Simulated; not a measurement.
# Bands of MoS₂ along high-symmetry lines

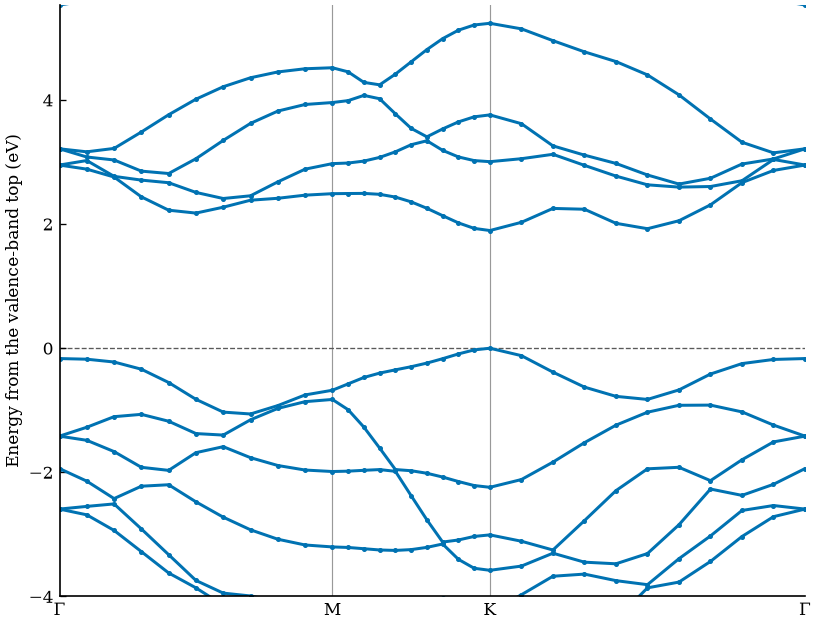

A single layer of MoS₂ with a hexagonal cell, 3.1 Å from its lowest to its highest nuclei, a = 3.117 Å in the plane. These bands were taken from a PBEsol calculation by the program (a plane-wave cutoff of 420 eV and 9 × 9 × 1 k-points). Dots are the computed points. Zero is the top of the valence band.

Both band edges lie at K on this path. The smallest gap on the path, 1.90 eV, is a vertical one to within 0.01 eV. PBEsol as a rule gives too small a gap, so the measured one is probably larger. Spin–orbit coupling isn't included.

Run time: 4 s on 4 threads of Arm Neoverse V1, shared host (SCF and bands, PBEsol, MoS2, 3 atoms, k-mesh 9×9×1, cutoff 420 eV).
